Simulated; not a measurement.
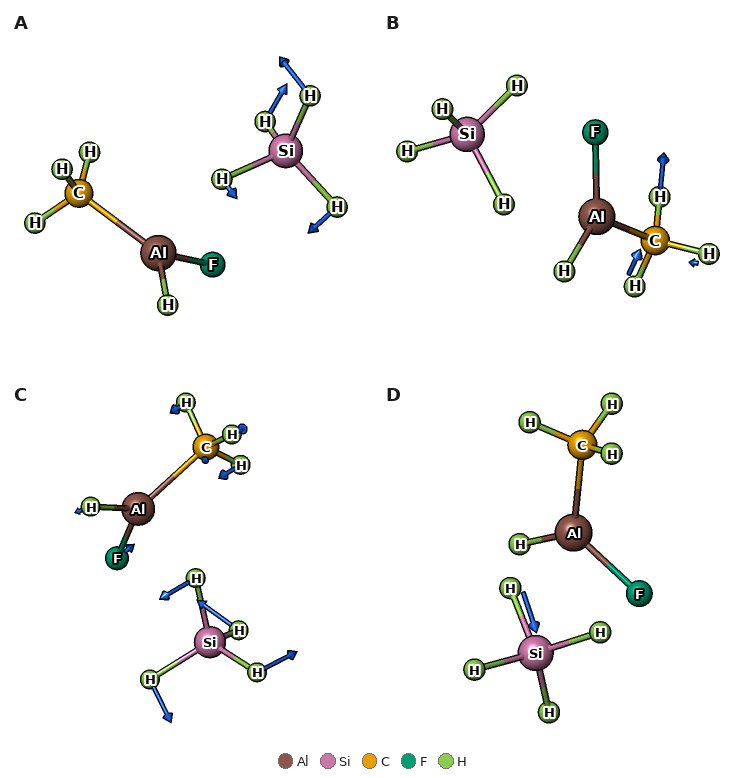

4 normal modes of one molecule or complex, as arrows. Harmonic vibrations computed with RKS PBE0-D4/def2-TZVP at a stationary point of the same level.

### Match the panels to the wavenumbers 206 cm⁻¹, 950 cm⁻¹, 2105 cm⁻¹, 3130 cm⁻¹.

A: 950 cm⁻¹, H–Si–H bending
B: 3130 cm⁻¹, out-of-phase stretching of 2 C–H bonds
C: 206 cm⁻¹
D: 2105 cm⁻¹, Si–H stretching

The PBE0-D4/def2-TZVP vibrational analysis behind this (12 atoms in its input) needed 2.1 min on 4 threads of Arm Neoverse V1. The host was shared with other jobs. The program was a development build.
